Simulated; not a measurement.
**Molecular dynamics of SnH2Cl2O (part 4 of 5)**

Continued. System: SnH2Cl2O. Method: RKS B3LYP/def2-SVP. It belongs to a series of runs on one base structure; here: dynamics from the start.

Geometry of the input (Å):
```
Sn 0.0047  0.0047  0.2441
H  0.3050  0.2315  1.9050
Cl 1.9955  -0.1231  -1.0122
Cl -1.2644  1.7632  -0.6809
O  -0.9954  -1.6859  0.0345
H  -1.2090  -1.8883  -0.8886
```

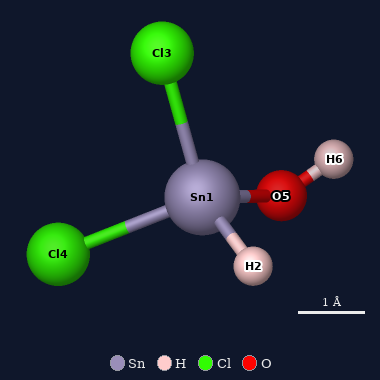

Figure 1. The geometry at step 147 of the log (ball-and-stick view, seen at a tilt; atoms are numbered from 1 in the order of the input).

Trajectory as extended XYZ, continued
```
6
Properties=species:S:1:pos:R:3:forces:R:3 step=103 time_fs=51.5 energy=-32951.63716 temperature=349.8
Sn    0.0100   -0.0050    0.3026    0.2627   0.3866  -0.1099
H     0.8009    0.6457    1.7547   -0.6589  -0.5091  -0.3960
Cl    1.8414   -0.1283   -1.1931    0.0453  -0.2823   0.0116
Cl   -1.2211    1.7422   -0.7280   -0.1434  -0.3281   0.2992
O    -0.9846   -1.7773    0.1748    0.6637   1.0204   0.2778
H    -0.2497   -2.3965    0.0293   -0.1695  -0.2874  -0.0828
6
Properties=species:S:1:pos:R:3:forces:R:3 step=105 time_fs=52.5 energy=-32951.63731 temperature=325.6
Sn    0.0119   -0.0057    0.3028    0.1110   0.3224  -0.2533
H     0.7874    0.6289    1.7507   -0.5691  -0.4324  -0.2682
Cl    1.8393   -0.1289   -1.1960    0.0564  -0.2765   0.0118
Cl   -1.2228    1.7436   -0.7277   -0.1154  -0.3603   0.3186
O    -0.9845   -1.7811    0.1788    1.3895   0.4872   0.1804
H    -0.2223   -2.4066    0.0736   -0.8725   0.2596   0.0107
6
Properties=species:S:1:pos:R:3:forces:R:3 step=107 time_fs=53.5 energy=-32951.63814 temperature=385.3
Sn    0.0135   -0.0065    0.3031   -0.0888   0.2084  -0.5054
H     0.7673    0.6061    1.7410   -0.4267  -0.3110  -0.0356
Cl    1.8370   -0.1290   -1.1988    0.0675  -0.2685   0.0124
Cl   -1.2246    1.7454   -0.7276   -0.0844  -0.4001   0.3414
O    -0.9824   -1.7860    0.1830    1.7292   0.2780   0.1938
H    -0.2049   -2.4141    0.1216   -1.1969   0.4932  -0.0065
6
Properties=species:S:1:pos:R:3:forces:R:3 step=110 time_fs=55.0 energy=-32951.64687 temperature=350.1
Sn    0.0158   -0.0079    0.3043   -0.4592  -0.0247  -1.0567
H     0.7234    0.5641    1.7248   -0.1267  -0.0629   0.4869
Cl    1.8335   -0.1297   -1.2020    0.0810  -0.2533   0.0207
Cl   -1.2268    1.7493   -0.7268   -0.0340  -0.4653   0.3765
O    -0.9776   -1.7923    0.1903    1.7198   0.3387   0.2424
H    -0.1982   -2.4196    0.1761   -1.1808   0.4674  -0.0698
6
Properties=species:S:1:pos:R:3:forces:R:3 step=112 time_fs=56.0 energy=-32951.65410 temperature=388.0
Sn    0.0177   -0.0090    0.3051   -0.6858  -0.1635  -1.4330
H     0.6903    0.5350    1.7215    0.0647   0.0941   0.8341
Cl    1.8319   -0.1292   -1.2046    0.0839  -0.2398   0.0358
Cl   -1.2286    1.7525   -0.7266    0.0074  -0.5193   0.4053
O    -0.9719   -1.7962    0.1954    1.3135   0.6640   0.2548
H    -0.2061   -2.4213    0.2064   -0.7838   0.1645  -0.0969
6
Properties=species:S:1:pos:R:3:forces:R:3 step=114 time_fs=57.0 energy=-32951.65600 temperature=408.6
Sn    0.0196   -0.0104    0.3055   -0.8437  -0.2413  -1.7106
H     0.6571    0.5090    1.7261    0.2022   0.2059   1.0871
Cl    1.8301   -0.1283   -1.2074    0.0891  -0.2255   0.0518
Cl   -1.2308    1.7551   -0.7263    0.0469  -0.5707   0.4313
O    -0.9652   -1.7988    0.2007    0.5569   1.2526   0.2215
H    -0.2235   -2.4203    0.2388   -0.0514  -0.4210  -0.0811
6
Properties=species:S:1:pos:R:3:forces:R:3 step=116 time_fs=58.0 energy=-32951.64703 temperature=377.7
Sn    0.0213   -0.0120    0.3055   -0.8967  -0.2414  -1.7976
H     0.6276    0.4876    1.7411    0.2490   0.2443   1.1497
Cl    1.8286   -0.1282   -1.2105    0.0915  -0.2105   0.0711
Cl   -1.2328    1.7572   -0.7266    0.0839  -0.6182   0.4552
O    -0.9584   -1.8003    0.2064   -0.3600   1.9903   0.1167
H    -0.2447   -2.4192    0.2710    0.8323  -1.1645   0.0049
6
Properties=species:S:1:pos:R:3:forces:R:3 step=118 time_fs=59.0 energy=-32951.66252 temperature=412.8
Sn    0.0227   -0.0141    0.3053   -0.8409  -0.1650  -1.6755
H     0.6016    0.4632    1.7688    0.2116   0.2182   1.0028
Cl    1.8276   -0.1285   -1.2138    0.0893  -0.1926   0.0944
Cl   -1.2352    1.7594   -0.7274    0.1253  -0.6675   0.4833
O    -0.9519   -1.8002    0.2126   -0.6601   2.1577   0.0301
H    -0.2581   -2.4309    0.2957    1.0747  -1.3508   0.0649
6
Properties=species:S:1:pos:R:3:forces:R:3 step=121 time_fs=60.5 energy=-32951.73150 temperature=544.4
Sn    0.0247   -0.0170    0.3041   -0.5737   0.0273  -1.0993
H     0.5800    0.4227    1.8313    0.0261   0.0903   0.4022
Cl    1.8271   -0.1291   -1.2197    0.0794  -0.1617   0.1273
Cl   -1.2392    1.7631   -0.7276    0.1832  -0.7324   0.5257
O    -0.9432   -1.7966    0.2229    0.0542   1.1753   0.0660
H    -0.2701   -2.4767    0.3283    0.2308  -0.3988  -0.0219
6
Properties=species:S:1:pos:R:3:forces:R:3 step=123 time_fs=61.5 energy=-32951.73441 temperature=627.9
Sn    0.0257   -0.0184    0.3032   -0.3824   0.1352  -0.6474
H     0.5634    0.3951    1.8804   -0.0937   0.0160  -0.0539
Cl    1.8270   -0.1285   -1.2239    0.0712  -0.1406   0.1518
Cl   -1.2421    1.7648   -0.7270    0.2134  -0.7628   0.5456
O    -0.9369   -1.7942    0.2302    0.8230   0.0736   0.1742
H    -0.2705   -2.5177    0.3476   -0.6314   0.6786  -0.1704
6
Properties=species:S:1:pos:R:3:forces:R:3 step=125 time_fs=62.5 energy=-32951.69573 temperature=570.2
Sn    0.0268   -0.0200    0.3022   -0.2315   0.2192  -0.2561
H     0.5421    0.3683    1.9278   -0.1716  -0.0275  -0.4468
Cl    1.8279   -0.1263   -1.2286    0.0527  -0.1232   0.1841
Cl   -1.2459    1.7654   -0.7255    0.2395  -0.7862   0.5583
O    -0.9314   -1.7918    0.2388    1.2224  -0.6968   0.2358
H    -0.2760   -2.5520    0.3638   -1.1116   1.4145  -0.2754
6
Properties=species:S:1:pos:R:3:forces:R:3 step=127 time_fs=63.5 energy=-32951.66750 temperature=547.7
Sn    0.0280   -0.0221    0.3014   -0.1324   0.2707   0.0386
H     0.5185    0.3386    1.9688   -0.2072  -0.0341  -0.7390
Cl    1.8290   -0.1236   -1.2328    0.0346  -0.1098   0.2140
Cl   -1.2493    1.7649   -0.7242    0.2626  -0.8072   0.5698
O    -0.9257   -1.7901    0.2479    1.1388  -0.9130   0.2073
H    -0.2938   -2.5731    0.3746   -1.0964   1.5935  -0.2906
6
Properties=species:S:1:pos:R:3:forces:R:3 step=129 time_fs=64.5 energy=-32951.66337 temperature=507.2
Sn    0.0288   -0.0238    0.3006   -0.0645   0.3096   0.2583
H     0.4910    0.3096    2.0037   -0.2115  -0.0182  -0.9558
Cl    1.8303   -0.1213   -1.2369    0.0122  -0.0988   0.2464
Cl   -1.2526    1.7635   -0.7237    0.2813  -0.8229   0.5775
O    -0.9193   -1.7880    0.2580    0.6675  -0.5935   0.0944
H    -0.3204   -2.5785    0.3806   -0.6850   1.2239  -0.2208
6
Properties=species:S:1:pos:R:3:forces:R:3 step=132 time_fs=66.0 energy=-32951.64229 temperature=491.2
Sn    0.0294   -0.0257    0.2990    0.0232   0.3817   0.5091
H     0.4500    0.2796    2.0418   -0.1896   0.0089  -1.1771
Cl    1.8315   -0.1168   -1.2416   -0.0115  -0.0900   0.2814
Cl   -1.2553    1.7610   -0.7217    0.2856  -0.8259   0.5699
O    -0.9080   -1.7834    0.2736   -0.5090   0.6784  -0.1693
H    -0.3678   -2.5699    0.3876    0.4012  -0.1531  -0.0140
6
Properties=species:S:1:pos:R:3:forces:R:3 step=134 time_fs=67.0 energy=-32951.59275 temperature=391.1
Sn    0.0299   -0.0262    0.2975    0.0402   0.4531   0.6216
H     0.4176    0.2670    2.0586   -0.1490   0.0293  -1.2587
Cl    1.8316   -0.1134   -1.2445   -0.0178  -0.0884   0.2972
Cl   -1.2577    1.7592   -0.7202    0.2862  -0.8221   0.5581
O    -0.9018   -1.7788    0.2845   -1.3803   1.8284  -0.3685
H    -0.3933   -2.5560    0.3931    1.2208  -1.4002   0.1503
6
Properties=species:S:1:pos:R:3:forces:R:3 step=136 time_fs=68.0 energy=-32951.58219 temperature=366.3
Sn    0.0309   -0.0269    0.2964    0.0340   0.5375   0.6108
H     0.3846    0.2562    2.0595   -0.0824   0.0676  -1.2146
Cl    1.8314   -0.1098   -1.2471   -0.0161  -0.0887   0.3059
Cl   -1.2601    1.7573   -0.7196    0.2899  -0.8216   0.5485
O    -0.8968   -1.7732    0.2952   -1.5313   1.8829  -0.4048
H    -0.4041   -2.5572    0.3994    1.3060  -1.5778   0.1543
6
Properties=species:S:1:pos:R:3:forces:R:3 step=138 time_fs=69.0 energy=-32951.61643 temperature=453.6
Sn    0.0320   -0.0280    0.2960    0.0407   0.6317   0.4767
H     0.3513    0.2478    2.0476    0.0018   0.1202  -1.0572
Cl    1.8314   -0.1059   -1.2503   -0.0225  -0.0884   0.3216
Cl   -1.2624    1.7558   -0.7186    0.2949  -0.8248   0.5394
O    -0.8920   -1.7666    0.3056   -0.9177   0.5981  -0.2713
H    -0.4058   -2.5806    0.4082    0.6028  -0.4368  -0.0092
6
Properties=species:S:1:pos:R:3:forces:R:3 step=140 time_fs=70.0 energy=-32951.62574 temperature=430.2
Sn    0.0332   -0.0293    0.2956    0.0228   0.7116   0.2243
H     0.3182    0.2450    2.0237    0.0996   0.1805  -0.7824
Cl    1.8315   -0.1018   -1.2534   -0.0290  -0.0907   0.3363
Cl   -1.2650    1.7540   -0.7175    0.2994  -0.8279   0.5271
O    -0.8889   -1.7612    0.3154   -0.3063  -0.7518  -0.1370
H    -0.4029   -2.6068    0.4183   -0.0865   0.7783  -0.1682
6
Properties=species:S:1:pos:R:3:forces:R:3 step=143 time_fs=71.5 energy=-32951.59576 temperature=459.8
Sn    0.0351   -0.0318    0.2941   -0.0390   0.7738  -0.4033
H     0.2715    0.2490    1.9690    0.2648   0.3001  -0.1094
Cl    1.8322   -0.0940   -1.2573   -0.0373  -0.1004   0.3522
Cl   -1.2685    1.7500   -0.7138    0.2931  -0.8206   0.4929
O    -0.8848   -1.7551    0.3295    0.1210  -1.9423  -0.0397
H    -0.4050   -2.6350    0.4276   -0.6027   1.7895  -0.2926
6
Properties=species:S:1:pos:R:3:forces:R:3 step=145 time_fs=72.5 energy=-32951.58265 temperature=420.6
Sn    0.0361   -0.0335    0.2937   -0.1064   0.7520  -1.0018
H     0.2403    0.2547    1.9272    0.3796   0.4099   0.5102
Cl    1.8333   -0.0892   -1.2593   -0.0532  -0.1085   0.3700
Cl   -1.2703    1.7482   -0.7106    0.2880  -0.8188   0.4671
O    -0.8815   -1.7533    0.3386   -0.0563  -1.7977  -0.0708
H    -0.4185   -2.6346    0.4314   -0.4517   1.5631  -0.2747
6
Properties=species:S:1:pos:R:3:forces:R:3 step=147 time_fs=73.5 energy=-32951.55806 temperature=457.7
Sn    0.0373   -0.0348    0.2935   -0.1700   0.7045  -1.5872
H     0.2093    0.2614    1.8923    0.4740   0.5248   1.1161
Cl    1.8344   -0.0852   -1.2614   -0.0726  -0.1160   0.3907
Cl   -1.2719    1.7472   -0.7066    0.2837  -0.8183   0.4398
O    -0.8776   -1.7524    0.3484   -0.4619  -1.1037  -0.1488
H    -0.4354   -2.6223    0.4395   -0.0531   0.8087  -0.2107
6
Properties=species:S:1:pos:R:3:forces:R:3 step=149 time_fs=74.5 energy=-32951.50370 temperature=457.8
Sn    0.0388   -0.0362    0.2938   -0.2132   0.6682  -2.0830
H     0.1784    0.2744    1.8654    0.5374   0.6249   1.6265
Cl    1.8357   -0.0814   -1.2634   -0.0949  -0.1243   0.4145
Cl   -1.2742    1.7463   -0.7014    0.2813  -0.8194   0.4098
O    -0.8734   -1.7518    0.3579   -1.1096   0.1748  -0.2806
H    -0.4554   -2.6017    0.4467    0.5990  -0.5240  -0.0872
6
Properties=species:S:1:pos:R:3:forces:R:3 step=151 time_fs=75.5 energy=-32951.44864 temperature=459.2
Sn    0.0404   -0.0379    0.2937   -0.2080   0.7086  -2.2493
H     0.1539    0.3008    1.8529    0.5554   0.6577   1.7991
Cl    1.8379   -0.0779   -1.2654   -0.1187  -0.1344   0.4377
Cl   -1.2770    1.7462   -0.6953    0.2801  -0.8246   0.3780
O    -0.8696   -1.7507    0.3689   -1.6286   1.2422  -0.3853
H    -0.4686   -2.5864    0.4564    1.1196  -1.6495   0.0198
6
Properties=species:S:1:pos:R:3:forces:R:3 step=154 time_fs=77.0 energy=-32951.48021 temperature=515.7
Sn    0.0430   -0.0404    0.2933   -0.1464   0.9304  -1.8364
H     0.1224    0.3608    1.8610    0.5271   0.5389   1.3992
Cl    1.8400   -0.0735   -1.2669   -0.1228  -0.1481   0.4491
Cl   -1.2814    1.7454   -0.6866    0.2716  -0.8240   0.3240
O    -0.8637   -1.7483    0.3843   -1.4358   0.7398  -0.2834
H    -0.4727   -2.5977    0.4610    0.9063  -1.2370  -0.0526
6
Properties=species:S:1:pos:R:3:forces:R:3 step=156 time_fs=78.0 energy=-32951.52660 temperature=534.0
Sn    0.0452   -0.0422    0.2932   -0.0950   1.2134  -1.2451
H     0.1042    0.4102    1.8832    0.5001   0.3456   0.8118
Cl    1.8404   -0.0713   -1.2682   -0.1101  -0.1562   0.4466
Cl   -1.2838    1.7458   -0.6812    0.2695  -0.8288   0.2928
O    -0.8607   -1.7456    0.3940   -0.7896  -0.8591  -0.1193
H    -0.4631   -2.6249    0.4645    0.2252   0.2850  -0.1867
6
Properties=species:S:1:pos:R:3:forces:R:3 step=158 time_fs=79.0 energy=-32951.52077 temperature=552.9
Sn    0.0470   -0.0438    0.2936   -0.0338   1.5171  -0.6643
H     0.0967    0.4632    1.9094    0.4757   0.1160   0.2224
Cl    1.8406   -0.0691   -1.2698   -0.1021  -0.1646   0.4451
Cl   -1.2851    1.7454   -0.6762    0.2592  -0.8276   0.2641
O    -0.8566   -1.7437    0.4031   -0.3489  -2.0253  -0.0145
H    -0.4520   -2.6489    0.4608   -0.2500   1.3844  -0.2528
6
Properties=species:S:1:pos:R:3:forces:R:3 step=160 time_fs=80.0 energy=-32951.49731 temperature=506.9
Sn    0.0488   -0.0453    0.2943    0.0133   1.8329  -0.1280
H     0.0953    0.5184    1.9388    0.4505  -0.1337  -0.3261
Cl    1.8399   -0.0666   -1.2715   -0.0898  -0.1746   0.4377
Cl   -1.2862    1.7451   -0.6711    0.2490  -0.8277   0.2397
O    -0.8520   -1.7419    0.4117   -0.2410  -2.4217   0.0146
H    -0.4493   -2.6586    0.4478   -0.3819   1.7248  -0.2379
6
Properties=species:S:1:pos:R:3:forces:R:3 step=162 time_fs=81.0 energy=-32951.47449 temperature=474.5
Sn    0.0506   -0.0465    0.2946    0.0517   2.1153   0.3181
H     0.1003    0.5726    1.9682    0.4218  -0.3742  -0.7846
Cl    1.8398   -0.0638   -1.2731   -0.0834  -0.1859   0.4308
Cl   -1.2873    1.7445   -0.6661    0.2379  -0.8275   0.2185
O    -0.8482   -1.7409    0.4204   -0.3602  -2.2128   0.0143
H    -0.4528   -2.6543    0.4332   -0.2677   1.4851  -0.1970
6
Properties=species:S:1:pos:R:3:forces:R:3 step=164 time_fs=82.0 energy=-32951.45146 temperature=415.2
Sn    0.0518   -0.0474    0.2944    0.0618   2.3063   0.6679
H     0.1115    0.6242    1.9943    0.3868  -0.5866  -1.1338
Cl    1.8396   -0.0616   -1.2740   -0.0755  -0.1982   0.4185
Cl   -1.2879    1.7433   -0.6618    0.2218  -0.8225   0.1982
O    -0.8456   -1.7423    0.4294   -0.7001  -1.2982   0.0238
H    -0.4574   -2.6361    0.4184    0.1052   0.5993  -0.1746
6
Properties=species:S:1:pos:R:3:forces:R:3 step=167 time_fs=83.5 energy=-32951.38929 temperature=279.2
Sn    0.0535   -0.0490    0.2943    0.0843   2.4944   0.9469
H     0.1333    0.6841    2.0136    0.3412  -0.7972  -1.3953
Cl    1.8394   -0.0569   -1.2753   -0.0678  -0.2192   0.4030
Cl   -1.2874    1.7394   -0.6553    0.1864  -0.7988   0.1658
O    -0.8437   -1.7446    0.4411   -1.3753   0.4271   0.1174
H    -0.4547   -2.6006    0.3995    0.8312  -1.1063  -0.2379
6
Properties=species:S:1:pos:R:3:forces:R:3 step=169 time_fs=84.5 energy=-32951.38220 temperature=276.2
Sn    0.0546   -0.0495    0.2943    0.1078   2.5701   0.9732
H     0.1484    0.7110    2.0052    0.3234  -0.8577  -1.3989
Cl    1.8391   -0.0543   -1.2759   -0.0616  -0.2317   0.3916
Cl   -1.2868    1.7364   -0.6515    0.1585  -0.7768   0.1414
O    -0.8417   -1.7457    0.4495   -1.5394   0.7897   0.1816
H    -0.4374   -2.5861    0.3893    1.0113  -1.4936  -0.2889
6
Properties=species:S:1:pos:R:3:forces:R:3 step=171 time_fs=85.5 energy=-32951.41881 temperature=268.8
Sn    0.0557   -0.0498    0.2943    0.1247   2.6071   0.9372
H     0.1596    0.7285    1.9886    0.3190  -0.8751  -1.3343
Cl    1.8383   -0.0523   -1.2767   -0.0525  -0.2421   0.3799
Cl   -1.2861    1.7334   -0.6480    0.1300  -0.7515   0.1162
O    -0.8402   -1.7466    0.4580   -1.2282   0.1363   0.1593
H    -0.4103   -2.5856    0.3806    0.7070  -0.8746  -0.2583
6
Properties=species:S:1:pos:R:3:forces:R:3 step=173 time_fs=86.5 energy=-32951.46681 temperature=373.9
Sn    0.0572   -0.0499    0.2944    0.1165   2.5789   0.8457
H     0.1737    0.7384    1.9644    0.3190  -0.8518  -1.2057
Cl    1.8363   -0.0518   -1.2778   -0.0357  -0.2499   0.3618
Cl   -1.2861    1.7303   -0.6448    0.1054  -0.7288   0.0955
O    -0.8392   -1.7486    0.4660   -0.5490  -1.0769   0.0363
H    -0.3699   -2.5947    0.3775    0.0438   0.3285  -0.1336
6
Properties=species:S:1:pos:R:3:forces:R:3 step=175 time_fs=87.5 energy=-32951.50362 temperature=402.1
Sn    0.0590   -0.0494    0.2943    0.0759   2.4597   0.6241
H     0.1897    0.7394    1.9238    0.3335  -0.7557  -0.9315
Cl    1.8338   -0.0520   -1.2782   -0.0099  -0.2575   0.3341
Cl   -1.2862    1.7272   -0.6417    0.0788  -0.7031   0.0735
O    -0.8387   -1.7508    0.4723    0.1302  -2.0653  -0.0963
H    -0.3263   -2.6018    0.3737   -0.6085   1.3218  -0.0039
6
Properties=species:S:1:pos:R:3:forces:R:3 step=178 time_fs=89.0 energy=-32951.57250 temperature=443.3
Sn    0.0614   -0.0481    0.2942   -0.0415   2.0973   0.0101
H     0.2162    0.7184    1.8495    0.3896  -0.4399  -0.2367
Cl    1.8315   -0.0528   -1.2777    0.0162  -0.2681   0.2956
Cl   -1.2891    1.7216   -0.6373    0.0480  -0.6667   0.0498
O    -0.8376   -1.7548    0.4801    0.5146  -2.2415  -0.1894
H    -0.2782   -2.5850    0.3652   -0.9270   1.5189   0.0706
6
Properties=species:S:1:pos:R:3:forces:R:3 step=180 time_fs=90.0 energy=-32951.61239 temperature=519.9
Sn    0.0631   -0.0470    0.2942   -0.1605   1.7715  -0.5409
H     0.2400    0.7027    1.7987    0.4503  -0.1510   0.3687
Cl    1.8308   -0.0530   -1.2766    0.0296  -0.2771   0.2676
Cl   -1.2919    1.7170   -0.6347    0.0307  -0.6459   0.0408
O    -0.8366   -1.7582    0.4839    0.3744  -1.6990  -0.1650
H    -0.2547   -2.5564    0.3651   -0.7244   1.0015   0.0288
6
Properties=species:S:1:pos:R:3:forces:R:3 step=182 time_fs=91.0 energy=-32951.61518 temperature=546.4
Sn    0.0651   -0.0460    0.2941   -0.3324   1.3946  -1.1510
H     0.2680    0.6851    1.7519    0.5367   0.1812   1.0406
Cl    1.8307   -0.0540   -1.2747    0.0467  -0.2873   0.2317
Cl   -1.2947    1.7120   -0.6325    0.0167  -0.6267   0.0378
O    -0.8357   -1.7626    0.4873   -0.2674  -0.4997  -0.0420
H    -0.2383   -2.5134    0.3712   -0.0002  -0.1621  -0.1171
6
Properties=species:S:1:pos:R:3:forces:R:3 step=184 time_fs=92.0 energy=-32951.56257 temperature=434.7
Sn    0.0668   -0.0448    0.2939   -0.5002   1.0592  -1.6671
H     0.3063    0.6786    1.7117    0.6276   0.4616   1.6060
Cl    1.8313   -0.0548   -1.2728    0.0584  -0.2990   0.1941
Cl   -1.2970    1.7076   -0.6303    0.0009  -0.6103   0.0389
O    -0.8347   -1.7672    0.4895   -1.0574   0.7113   0.1037
H    -0.2250   -2.4751    0.3748    0.8707  -1.3228  -0.2756
6
Properties=species:S:1:pos:R:3:forces:R:3 step=186 time_fs=93.0 energy=-32951.54627 temperature=366.8
Sn    0.0680   -0.0431    0.2937   -0.6108   0.8929  -1.8698
H     0.3535    0.6762    1.6901    0.6784   0.5856   1.8376
Cl    1.8328   -0.0553   -1.2707    0.0635  -0.3083   0.1584
Cl   -1.2999    1.7042   -0.6285   -0.0059  -0.6005   0.0522
O    -0.8333   -1.7711    0.4932   -1.1538   0.9572   0.1171
H    -0.2006   -2.4531    0.3748    1.0286  -1.5269  -0.2955
6
Properties=species:S:1:pos:R:3:forces:R:3 step=189 time_fs=94.5 energy=-32951.61381 temperature=545.4
Sn    0.0699   -0.0401    0.2928   -0.6300   0.9527  -1.6176
H     0.4290    0.6747    1.6879    0.6295   0.4885   1.6105
Cl    1.8355   -0.0552   -1.2681    0.0760  -0.3152   0.1020
Cl   -1.3054    1.6994   -0.6266   -0.0001  -0.5921   0.0853
O    -0.8302   -1.7746    0.4996    0.0635  -0.1821  -0.1194
H    -0.1445   -2.4468    0.3744   -0.1388  -0.3517  -0.0609
```

Time and hardware: the B3LYP/def2-SVP dynamics run behind this (6 atoms in its input) took 9.2 min of wall time on 2 threads of Arm Neoverse V1, with a peak memory of 0.19 GiB. Launch command: `dft run input.yaml --threads 2 --pin off --max-ram 3072MiB --backend cpu --events-out ev --progress --plain --runs-dir out`. The host was shared, so the time is rough. The program was a development build.
